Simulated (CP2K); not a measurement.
# CH5ClGeS (SMILES [CH3][GeH]([SH])[Cl]): GFN2-xTB

What is the energy difference between two shapes of CH5ClGeS at GFN2-xTB? 

Program for the calculation: CP2K 2026.2.

2 further runs of the same task are left out: 1 that didn't finish, 1 set aside as unsound or not needed.

## (1) The structure to begin with

The species is CH5ClGeS (9 atoms), meant as a singlet with charge 0. SMILES: `[CH3][GeH]([SH])[Cl]`. The shape comes from GFN2-xTB, which is rough for such elements, and wasn't checked as a minimum. This is one conformer, not always the lowest.

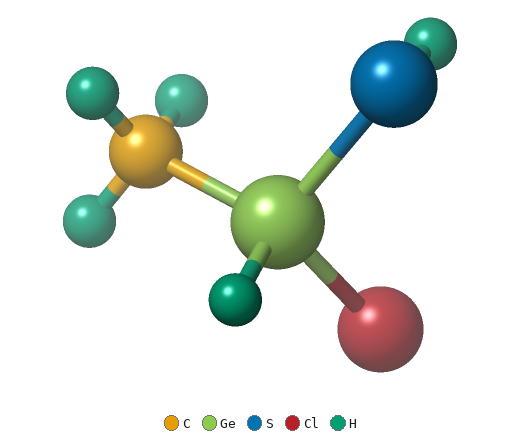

Viewed from a chosen angle; carbon amber, germanium green, sulfur blue, chlorine red, hydrogen teal.

## (2) Energy and gradient at GFN2-xTB

Contents of mol.inp:

```
&GLOBAL
 PROJECT mol
 RUN_TYPE ENERGY_FORCE
 PRINT_LEVEL MEDIUM
&END

&FORCE_EVAL
 METHOD QUICKSTEP
 &DFT
  &QS
   METHOD XTB
   EPS_DEFAULT 1.0E-10
   &XTB
    GFN_TYPE TBLITE
    &TBLITE
     METHOD GFN2
    &END
    CHECK_ATOMIC_CHARGES F
   &END
  &END
  # no periodic images
  &POISSON
   PERIODIC NONE
   POISSON_SOLVER ANALYTIC
  &END
  &SCF
   SCF_GUESS ATOMIC
   EPS_SCF 1.0E-07
   MAX_SCF 150
   ADDED_MOS 4
   &DIAGONALIZATION
    ALGORITHM STANDARD
   &END
   &MIXING
    METHOD DIRECT_P_MIXING
    ALPHA 0.4
   &END
  &END
  # extra output
  &PRINT
   &MOMENTS
    PERIODIC F
    REFERENCE COM
    MAX_MOMENT 1
   &END
   &MO ON
    ENERGIES T
    OCCUPATION_NUMBERS T
    NDIGITS 6
    &EACH
     QS_SCF 0
    &END
    ADD_LAST NUMERIC
   &END
   &HIRSHFELD OFF
   &END
  &END
 &END
 # structure
 &SUBSYS
  # box in angstrom
  &CELL
   ABC 16.2 16 14.8
   PERIODIC NONE
  &END
  &COORD
   C      6.954835     9.160740     6.715385
   Ge     7.589055     7.549080     7.693705
   S      9.466535     7.943320     8.822375
   Cl     7.949675     6.015470     6.269615
   H      6.792355     9.984530     7.403395
   H      6.024795     8.942040     6.200545
   H      7.695435     9.461350     5.977625
   H      6.581855     7.022430     8.707005
   H     10.175205     8.168700     7.722555
  &END
 &END
 &PRINT
  &FORCES ON
  &END
 &END
&END
```

On the command line:

```console
$ OMP_NUM_THREADS=1 cp2k.psmp -i mol.inp > mol.out 2>&1
```

The log of the run:

```text
CP2K| version string:                                       CP2K version 2026.2
[...]
 GLOBAL| Method name                                                        CP2K
[...]
 GLOBAL| Run type                                                   ENERGY_FORCE
[...]
                             - Atoms:                                          9
[...]
                             - Spherical basis functions:                     36
[...]
 Number of electrons:                                                         26
[...]
  *** SCF run converged in    19 steps ***
[...]
  Fermi energy:                                                -0.24684089177312
[...]
 TB_DIPOLE| Moment [Debye]         -0.98439637       1.89478102      -0.76859809
 TB_DIPOLE| Derivative [a.u.]       0.00000000       0.00000000       0.00000000
[...]
 ENERGY| Total FORCE_EVAL ( QS ) energy [hartree]            -14.486586050183011
 FORCES| Atomic forces [hartree/bohr]
 FORCES|   Atom     x               y               z               |f|
 FORCES|      1 -4.71386319E-05  2.35425235E-04 -1.51538189E-04   2.83920613E-04
 FORCES|      2 -5.03455825E-05 -3.49617942E-06 -8.09934052E-05   9.54297262E-05
 FORCES|      3  8.59391161E-05  1.07847929E-05 -2.05010981E-04   2.22556387E-04
 FORCES|      4  5.81633593E-05  2.58329449E-05  8.77509507E-05   1.08399939E-04
 FORCES|      5 -2.57798121E-05  5.09235701E-05 -1.54538668E-06   5.70981342E-05
 FORCES|      6  5.47091178E-05 -6.86798071E-05  5.08040548E-05   1.01444839E-04
 FORCES|      7 -4.86120788E-05 -6.89484630E-05  9.03816935E-05   1.23636060E-04
 FORCES|      8  5.85665365E-05 -6.56323976E-05  2.54155499E-05   9.15620062E-05
 FORCES|      9 -8.55020243E-05 -1.16209696E-04  1.84735712E-04   2.34398321E-04
 FORCES| Sum     1.73499453E-16 -1.39048929E-17  2.60208521E-18
 FORCES| Total atomic force                                       1.74075205E-16
[...]
```

It took 0.28 s on 1 thread of Arm Neoverse V1, shared host.

## (3) The distorted shape, same level

Contents of run.inp:

```
&GLOBAL
   PROJECT_NAME run
   RUN_TYPE ENERGY_FORCE
   PRINT_LEVEL MEDIUM
&END GLOBAL

&FORCE_EVAL
   METHOD Quickstep
   &DFT
      &QS
         METHOD XTB
         EPS_DEFAULT 1.0E-10
         &XTB
            GFN_TYPE TBLITE
            &TBLITE
               METHOD GFN2
            &END TBLITE
            CHECK_ATOMIC_CHARGES F
         &END XTB
      &END QS
      &POISSON
         PERIODIC NONE
         POISSON_SOLVER ANALYTIC
      &END POISSON
      &SCF
         SCF_GUESS ATOMIC
         EPS_SCF 1.0E-07
         MAX_SCF 150
         ADDED_MOS 4
         &DIAGONALIZATION
            ALGORITHM STANDARD
         &END DIAGONALIZATION
         &MIXING
            METHOD DIRECT_P_MIXING
            ALPHA 0.4
         &END MIXING
      &END SCF
      &PRINT
         &MOMENTS
            PERIODIC F
            REFERENCE COM
            MAX_MOMENT 1
         &END MOMENTS
         &MO ON
            ENERGIES T
            OCCUPATION_NUMBERS T
            NDIGITS 6
            &EACH
               QS_SCF 0
            &END EACH
            ADD_LAST NUMERIC
         &END MO
         &HIRSHFELD OFF
         &END HIRSHFELD
      &END PRINT
   &END DFT
   &SUBSYS
      &CELL
         ABC 16.1 16.2 14.8
         PERIODIC NONE
      &END CELL
      &COORD
         C      7.013459     9.350426     6.602100
         Ge     7.465940     7.742264     7.656081
         S      9.404890     8.043134     8.673597
         Cl     7.881808     5.988946     6.271165
         H      6.677845    10.211053     7.282962
         H      6.015690     9.047088     6.162925
         H      7.702710     9.720678     6.015361
         H      6.565040     7.212478     8.784639
         H     10.084310     8.335953     7.805399
      &END COORD
   &END SUBSYS
   &PRINT
      &FORCES ON
      &END FORCES
   &END PRINT
&END FORCE_EVAL
```

On the command line:

```console
$ OMP_NUM_THREADS=1 cp2k.psmp -i run.inp -o run.out
```

The log of the run:

```text
CP2K| version string:                                       CP2K version 2026.2
[...]
 GLOBAL| Method name                                                        CP2K
[...]
 GLOBAL| Run type                                                   ENERGY_FORCE
[...]
                             - Atoms:                                          9
[...]
                             - Spherical basis functions:                     36
[...]
 Number of electrons:                                                         26
[...]
  *** SCF run converged in    19 steps ***
[...]
  Fermi energy:                                                -0.25210901836134
[...]
 TB_DIPOLE| Moment [Debye]         -1.37995777       2.87997984      -0.58352220
 TB_DIPOLE| Derivative [a.u.]       0.00000000       0.00000000       0.00000000
[...]
 ENERGY| Total FORCE_EVAL ( QS ) energy [hartree]            -14.442512234354020
 FORCES| Atomic forces [hartree/bohr]
 FORCES|   Atom     x               y               z               |f|
 FORCES|      1 -1.09908215E-01 -1.33210776E-02  7.28990655E-02   1.32557688E-01
 FORCES|      2  1.80086079E-02 -2.25695510E-02 -8.66259869E-03   3.01452352E-02
 FORCES|      3 -8.36719419E-02 -3.75036200E-02  1.24647530E-01   1.54740176E-01
 FORCES|      4 -7.69276684E-03  1.92392659E-02  1.24412889E-02   2.41684439E-02
 FORCES|      5  1.22957701E-02 -2.18359570E-02 -8.88337756E-03   2.65877674E-02
 FORCES|      6  2.52976778E-02  9.26966144E-03 -6.47377844E-03   2.77093655E-02
 FORCES|      7  6.09405153E-02  2.47036253E-02 -6.17135892E-02   9.01808328E-02
 FORCES|      8  1.58034525E-04  4.35424265E-03 -6.11190045E-03   7.50597968E-03
 FORCES|      9  8.45723187E-02  3.76634102E-02 -1.18142640E-01   1.50095613E-01
 FORCES| Sum     9.71445147E-17  1.38777878E-17 -4.16333634E-17
 FORCES| Total atomic force                                       1.06597311E-16
[...]
```

It took 0.28 s on 1 thread of Arm Neoverse V1, shared host.

## (4) Summary of results

At GFN2-xTB:

| quantity | value |
| --- | --- |
| first shape: total energy | -14.48659 Eh |
| first shape: dipole moment (from atomic charges alone) | 2.27 D |
| first shape: HOMO energy | -10.62 eV |
| first shape: LUMO energy | -5.82 eV |
| first shape: HOMO–LUMO gap | 4.80 eV |
| first shape: largest force on an atom | 0.015 eV/Å |
| distorted shape: total energy | -14.44251 Eh |
| distorted shape: dipole moment (from atomic charges alone) | 3.25 D |
| distorted shape: HOMO energy | -10.61 eV |
| distorted shape: LUMO energy | -5.96 eV |
| distorted shape: HOMO–LUMO gap | 4.64 eV |
| distorted shape: largest force on an atom | 7.957 eV/Å |
| energy change with the atoms displaced | 1.199 eV |

What this shows: With the atoms displaced the energy rises by 1.20 eV (28 kcal/mol). The dipole (first shape) comes from point charges on the atoms alone, without atomic dipoles, so it is partial. The dipole (distorted shape) comes from point charges on the atoms alone, without atomic dipoles, so it is partial.
